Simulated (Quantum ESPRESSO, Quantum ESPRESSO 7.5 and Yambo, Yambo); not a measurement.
# Converging GW for Te2W (2H monolayer) in Yambo

Aim: raise bands and screening cutoff together for Te2W (2H monolayer) and follow gap.

Main program and level: Quantum ESPRESSO 7.5 and Yambo 5.3.0; PBE and many-body steps on it, plane waves.

**1. Set-up**

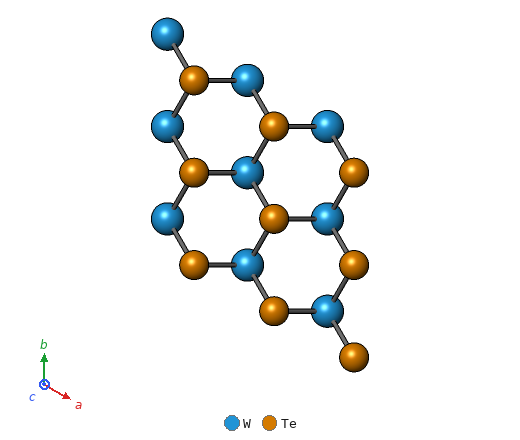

Start, viewed from above; tungsten blue, tellurium orange. 3×3×1 cells are drawn.

The cell holds 3 atoms: 1 W and 2 Te. Its edges and angles: a = 3.563 Å, b = 3.563 Å, c = 17.000 Å, α = 90.0°, β = 90.0°, γ = 120.0°. Vacuum lies along c.

The structure was relaxed with PBE. The runs that relaxed it are not among those shown. Spin-orbit coupling is left out unless a step names it.

**2. Empty states on the mesh, 6×6×1 mesh, 279 bands**

This step: Quantum ESPRESSO 7.5; DFT, PBE, plane waves, norm-conserving pseudopotentials.

The sums over transitions need many empty states on a uniform mesh; this step solves for them.

The input, pw.in:

```
&control
  calculation = 'nscf'
  prefix = 'x'
  outdir = 'o'
  pseudo_dir = 'pseudo'
/
&system
  ibrav = 0
  nat = 3
  ntyp = 2
  ecutwfc = 88.0
  nbnd = 279
  force_symmorphic = .true.
/
&electrons
  conv_thr = 1e-9
  electron_maxstep = 80
  diago_full_acc = .true.
  diago_thr_init = 5e-6
/
ATOMIC_SPECIES
  W 183.84 W.upf
  Te 127.6 Te.upf
CELL_PARAMETERS angstrom
  3.5631812421 -0.0000000000 0.0000000000
  -1.7815906210 3.0858054739 0.0000000000
  0.0000000000 0.0000000000 17.0000000000
ATOMIC_POSITIONS crystal
  W 0.3333333333 0.6666666667 0.5000000000
  Te 0.6666666667 0.3333333333 0.6068176499
  Te 0.6666666667 0.3333333333 0.3931823501
K_POINTS automatic
  6 6 1 0 0 0
```

Run with:

```bash
OMP_NUM_THREADS=1 mpirun -n 4 pw.x -nk 4 -in pw.in > pw.out
```

Log:

```text
Program PWSCF v.7.5 starts

     This program is part of the open-source Quantum ESPRESSO suite
     for quantum simulation of materials; please cite
         "P. Giannozzi et al., J. Phys.:Condens. Matter 21 395502 (2009);
         "P. Giannozzi et al., J. Phys.:Condens. Matter 29 465901 (2017);
         "P. Giannozzi et al., J. Chem. Phys. 152 154105 (2020);
     in publications or presentations arising from this work. More details at

     Atomic positions and unit cell read from directory:
     o/x.save/

     Message from routine setup:
[...]
22.8952  22.9865  23.3474  23.4465  24.0132  24.4998  24.7969  25.0285
     [... 23 further rows ...]
    66.4730  66.7284  66.7998  66.9932  67.1484  67.4075  67.8067  67.9487
    68.5316  68.5766  68.7830  68.8890  69.2966  69.3621  69.4916

          k = 0.0000-0.5774 0.0000 ( 17584 PWs)   bands (ev):

     [... further k-points ...]

     highest occupied, lowest unoccupied level (ev):     2.9039    3.9555

     XML data file, pseudopotentials, collected wavefunctions

=------------------------------------------------------------------------------=
   JOB DONE.
=------------------------------------------------------------------------------=
```

Elapsed: 3.4 min, on 4 MPI ranks of Arm Neoverse V1, shared host; peak memory 2 GiB.

This step gave:

* gap: 1.052 eV
* k of the valence top: 0.3333, 0.3333, 0
* k of the conduction bottom: 0.3333, 0.3333, 0
* least direct gap: 1.052 eV
* k points computed: 7
* lowest point of the top converged band, above the valence top: 65.4925 eV

On this mesh the gap is 1.052 eV.

The density comes from a self-consistent run that is not shown.

**3. Conversion and set-up**

This step: Yambo 5.3.0; conversion and set-up on PBE, plane waves, norm-conserving pseudopotentials.

The states are converted to the many-body program's format and the q mesh is built.

Run with:

```bash
(cd o/x.save; p2y > p2y.log; mv SAVE ../..); yambo > setup.log
```

Log:

```text
 Yambo, version 5.3.0

 [02] CORE Variables Setup
 =========================

  [02.01] Unit cells
  ==================

  Cell kind             :  HCP
  Atoms in the cell     :  W  Te
  number of W  atoms    :  1
  number of Te atoms    :  2

  List of atomic masses
  Mass of W     :  183.8400
  Mass of Te    :  127.6000

  List of atomic coordinates    : [cc]
  W1       : -0.27368E-09   3.8876       16.063      order 1
  Te1       :   3.36672   1.94378  19.49423  order 2
  Te2       :   3.36672   1.94378  12.63112  order 3

[...]
BZ  Q-points                                      :   36

 K/Q-points units:
 rlu = crystal or reduced units; cc = cartesian coordinates; iku = interal k-units

 Q [1]          [rlu]:  0.000000  0.000000  0.000000
 Q [2]          [rlu]: -0.18143E-16  0.16667       0.0000
 Q [3]          [rlu]: -0.36286E-16  0.33333       0.0000
 Q [4]          [rlu]:  0.54429E-16 -0.50000       0.0000
 Q [5]          [rlu]:  0.166667  0.166667  0.000000
 Q [6]          [rlu]:  0.166667  0.333333  0.000000
 Q [7]          [rlu]:  0.333333  0.333333  0.000000

  [03.01] X indexes
  =================

   [03.01.01] Sigma indexes
   ========================

 [06] Game Over & Game summary
```

**4. 82 bands, 81.6 eV**

Now the one-shot GW correction: screening in the RPA, then the self-energy of the levels asked for.

This step: G0W0 on PBE, plane waves, norm-conserving pseudopotentials.

The input, gw1.in:

```
HF_and_locXC
gw0
dyson
ppa
em1d
rim_cut
rim_w
RandQpts= 3000000
RandGvec= 100 RL
CUTGeo= "slab z"
RandGvecW= 9 RL
EXXRLvcs= 88 Ry
VXCRLvcs= 352 Ry
Chimod= "HARTREE"
% BndsRnXp
 1 | 82 |
%
NGsBlkXp= 6 Ry
% LongDrXp
 1 | 1 | 0 |
%
% GbndRnge
 1 | 82 |
%
DysSolver= "n"
ExtendOut
PPAPntXp= 27.21138 eV
% QPkrange
 7 | 7 | 30 | 33 |
 1 | 1 | 30 | 33 |
%
```

Run with:

```bash
OMP_NUM_THREADS=1 mpirun -n 4 yambo -F gw1.in -J gw1 -C gw1 > gw1.log
```

Log:

```text
 Yambo, version 5.3.0

 [02] CORE Variables Setup
 =========================

  [... cell, symmetries and grids as in the set-up ...]

  [02.05] Energies & Occupations
  ==============================

  [X] === General ===
  [X] Electronic Temperature                        :  0.000000  0.000000 [eV K]
  [X] Bosonic    Temperature                        :  0.000000  0.000000 [eV K]
  [X] Finite Temperature mode                       : no
  [X] El. density                                   :  0.33169E+24 [cm-3]
  [X] Fermi Level                                   :  2.903854 [eV]

  [X] === Gaps and Widths ===
  [X] Conduction Band Min                           :  1.051632 [eV]
  [X] Valence Band Max                              :  0.000000 [eV]
  [X] Filled Bands                                  :  31
  [X] Empty Bands                                   :   32  279
  [X] Direct Gap                                    :  1.051632 [eV]
  [X] Direct Gap localized at k                     :   7
  [X] Indirect Gap                                  :  1.051632 [eV]
  [X] Indirect Gap between kpts                     :   7   7
  [X] Last valence band width                       :  0.859828 [eV]
  [X] 1st conduction band width                     :  1.956923 [eV]

 [03] Transferred momenta grid and indexing
 ==========================================

 IBZ Q-points                                      :   7
 BZ  Q-points                                      :   36

 K/Q-points units:
 rlu = crystal or reduced units; cc = cartesian coordinates; iku = interal k-units

 Q [1]          [rlu]:  0.000000  0.000000  0.000000
 Q [2]          [rlu]: -0.18143E-16  0.16667       0.0000
 Q [3]          [rlu]: -0.36286E-16  0.33333       0.0000
 Q [4]          [rlu]:  0.54429E-16 -0.50000       0.0000
 Q [5]          [rlu]:  0.166667  0.166667  0.000000
 Q [6]          [rlu]:  0.166667  0.333333  0.000000
 Q [7]          [rlu]:  0.333333  0.333333  0.000000

 [04] Coloumb potential Random Integration (RIM)
 ===============================================

 Performing RIM of v_slab

  [04.01] RIM initialization
  ==========================

  * Diagonal components only detected *

  8 x (sBL volume)        :  0.043699 [a.u.]
  sBZ random points       :  3000000
  Points outside the sBZ  :  24001124
  RL volume               :  0.196647 [a.u.]
  Integrated volume       :  0.196638 [a.u.]

  [04.02] RIM integrals
  =====================

  Gamma point sphere radius             :  0.042166 [a.u.]
  Points outside the sphere             :  2398760
  [Int_sBZ(q=0) 1/q^2]*(Vol_sBZ)^(-1/3) =:  7.597064
                                 should be <:  7.795600

  Summary of Coulomb integrals for non-metallic bands |Q|[au] RIM/Bare

  Q [1] 0.100000E-4 0.974532 * Q [2] 0.179581 1.053537
  Q [5] 0.311044 1.038070 * Q [3] 0.359163 1.031120
  Q [6] 0.475128 1.019383 * Q [4] 0.538744 1.015635
  Q [7] 0.622088 1.011488
  Non-periodic chartesian directions : none
  Optical renormalization            :  32.12534 [au]
  Polarizability dimension           : length

 [05] Coloumb potential CutOffslab
 =================================

 Cut directionsZ
 Slab Cutoff:Z
 Symmetry test passed : yes

 [06] Dipoles
 ============

  [06.01] Setup: observables and procedures
  =========================================

  [WARNING] [x,Vnl] slows the Dipoles computation. To neglect it rename the ns.kb_pp file

 [07] Dynamic Dielectric Matrix (PPA)
 ====================================

 [WR./gw1//ndb.pp]---------------------------------------------------------------
  Brillouin Zone Q/K grids (IBZ/BZ)                :    7   36    7   36
  RL vectors                                       :  21101 [WF]
  Coulomb cutoff potential                         : slab z
  Electronic Temperature                           :  0.000000 [K]
  Bosonic    Temperature                           :  0.000000 [K]
  PPA    diel. fun.  energies                      : Perdew, Burke & Ernzerhof(X)+Perdew, Burke & Ernzerhof(C)
[...]
E_xc :  -97.07345 [Ry]

  Local XC kind (lXC) : Perdew, Burke & Ernzerhof(X)+Perdew, Burke & Ernzerhof(C)
  Non-Local XC kind (nlXC) : Hartree-Fock

  Corrections @ K [1] :  [eV]
 <30|nlXC|30> = -16.56206  0.44257E-18 <30|lXC|30> = -15.69477 -0.75527E-15
 <31|nlXC|31> = -14.81687  0.42187E-17 <31|lXC|31> = -14.15362 -0.28323E-15
 <32|nlXC|32> = -10.57776 -0.30790E-18 <32|lXC|32> = -14.71679 -0.23602E-16
 <33|nlXC|33> = -10.57775 -0.20786E-18 <33|lXC|33> = -14.71679  0.37763E-15

  Corrections @ K [7] :  [eV]
 <30|nlXC|30> = -16.28050 -0.13871E-17 <30|lXC|30> = -14.09000 -0.14161E-15
 <31|nlXC|31> = -14.70542  0.10596E-16 <31|lXC|31> = -14.67974  0.000000
 <32|nlXC|32> = -11.44406  0.17195E-17 <32|lXC|32> = -15.56507  0.14161E-15
 <33|nlXC|33> = -9.681105  0.94506E-18 <33|lXC|33> = -13.95716  0.000000

  [08.01] Hartree-Fock occupations report
  =======================================

  [Hartree-Fock] === General ===
  [Hartree-Fock] Electronic Temperature             :  0.000000  0.000000 [eV K]
  [Hartree-Fock] Bosonic    Temperature             :  0.000000  0.000000 [eV K]
  [Hartree-Fock] Finite Temperature mode            : no
  [Hartree-Fock] El. density                        :  0.33169E+24 [cm-3]
  [Hartree-Fock] Fermi Level                        :  2.903854 [eV]

  [Hartree-Fock] === Gaps and Widths ===
  [Hartree-Fock] Conduction Band Min                :  1.343402 [eV]
  [Hartree-Fock] Valence Band Max                   : -0.025681 [eV]
  [Hartree-Fock] Filled Bands                       :  31
  [Hartree-Fock] Empty Bands                        :   32  279
  [Hartree-Fock] Direct Gap                         :  1.972921 [eV]
  [Hartree-Fock] Direct Gap localized at k          :   5
  [Hartree-Fock] Indirect Gap                       :  1.369083 [eV]
  [Hartree-Fock] Indirect Gap between kpts          :   7   5
  [Hartree-Fock] Last valence band width            :  1.145664 [eV]
  [Hartree-Fock] 1st conduction band width          :  5.804180 [eV]

 [09] Dyson equation: Newton solver
 ==================================

  [09.01] RIM-W interpolation
  ===========================

  [WARNING] RIM-W works only for 2D semiconductors with slab cutoff
  Found compatible q grid: 2D
  q_min[ 1 ]:  0.16667      0.21503E-11   0.0000     [rlu]
   0.166667  0.083333  0.000000 [iku]
  q_min[ 2 ]:  0.18143E-16  0.16667       0.0000     [rlu]
   0.18143E-16  0.16667       0.0000     [iku]
  G-vectors :   9
  G-vectors loaded:   63
  Number of interpolated frequencies:  2

  Evaluating coefficients q = 0
  Evaluating coefficients q = 0

  [09.02] RIM-W integrals
  =======================

  8 x (sBL volume)        :  0.043699 [a.u.]
  sBZ random points       :  3000000
  Points outside the sBZ  :  24001124
  RL volume               :  0.196647 [a.u.]
  Integrated volume       :  0.196638 [a.u.]

  [09.03] RIM integrals
  =====================

  Comparison between head Wc = W - v averages: < Wc > [au] RIM-W/RIM

   < -Wc [Q = 1] > 0.427676E-1 0.851651E-4 * < -Wc [Q = 2] > 0.005412 0.005229
   < -Wc [Q = 3] > 0.965741E-3 0.947555E-3 * < -Wc [Q = 4] > 0.328860E-3 0.325533E-3
   < -Wc [Q = 5] > 0.001401 0.001368 * < -Wc [Q = 6] > 0.463307E-3 0.458278E-3
   < -Wc [Q = 7] > 0.221768E-3 0.220362E-3

  Comparison between head Wc = W - v averages: < Wc > [au] RIM-W/RIM

   < -Wc [G = 1,G`=0] > 0.427676E-1 0.851651E-4 * < -Wc [G = 2,G`=0] >-0.002462 0.000000
   < -Wc [G = 3,G`=0] >-0.002462 0.000000 * < -Wc [G = 4,G`=0] >-0.343757E-4  0.00000
   < -Wc [G = 5,G`=0] >-0.343757E-4  0.00000 * < -Wc [G = 6,G`=0] > 0.175180E-3  0.00000
   < -Wc [G = 7,G`=0] > 0.175180E-3  0.00000 * < -Wc [G = 8,G`=0] >-0.180308E-4  0.00000
   < -Wc [G = 9,G`=0] >-0.180308E-4  0.00000

 [10] G0W0 (W PPA)
 =================

 [  GW  ] Bands range     :    1   82
 [GW/PPA] G damping       :  0.100000 [eV]

 QP @ state[ 1 ] K range:  1  1
 QP @ state[ 1 ] b range:   30   33
 QP @ state[ 2 ] K range:   7   7
 QP @ state[ 2 ] b range:   30   33

  Sc/G bands                                       :    1   82
  Sc/G damping                                     :  0.100000 ev
  Sc bands terminator                              : no
  Sx RL components                                 :  17501

  QP @ state[ 1 ] K range                          :  1  1
  QP @ state[ 1 ] b range                          :   30   33
  QP @ state[ 2 ] K range                          :   7   7
  QP @ state[ 2 ] b range                          :   30   33
  GF energies kind                                 : Perdew, Burke & Ernzerhof(X)+Perdew, Burke & Ernzerhof(C)
  GF WF`s kind                                     : Perdew, Burke & Ernzerhof(X)+Perdew, Burke & Ernzerhof(C)
  Xs energies kind                                 : Perdew, Burke & Ernzerhof(X)+Perdew, Burke & Ernzerhof(C)
  Xs WF`s kind                                     : Perdew, Burke & Ernzerhof(X)+Perdew, Burke & Ernzerhof(C)

 [14] Game Over & Game summary
```

Numbers from this step:

| Quantity | Value |
| --- | --- |
| G0W0 gap on the points computed | 1.764 eV |
| starting gap on the mesh | 1.052 eV |
| k of the valence top | 0.3333, 0.3333, 0 |
| k of the conduction bottom | 0.3333, 0.3333, 0 |
| least direct G0W0 gap on the computed points | 1.764 eV |
| Z at the valence top | 0.7290 |
| Z at the conduction bottom | 0.7247 |

The gap on the mesh goes from 1.05 eV to 1.76 eV, a correction of +0.71 eV.

(Part 1 of 2 ends here.)

[Paths, hosts, dates, memory and timing lines, banners, echoed tables and standing remarks are left out of the program output.]

[Logs are printed without paths, hosts, clocks, repeated set-up lines and the standing remarks that a program may print on its own settings, such as how far it seeks lower states.]

[Runs of the session that timed out or met a known fault of the program may be left out.]

[Hosts, paths, dates, database ids (printed as entryN), source tags and the programs' standing remarks are cut or masked in the printed files.]
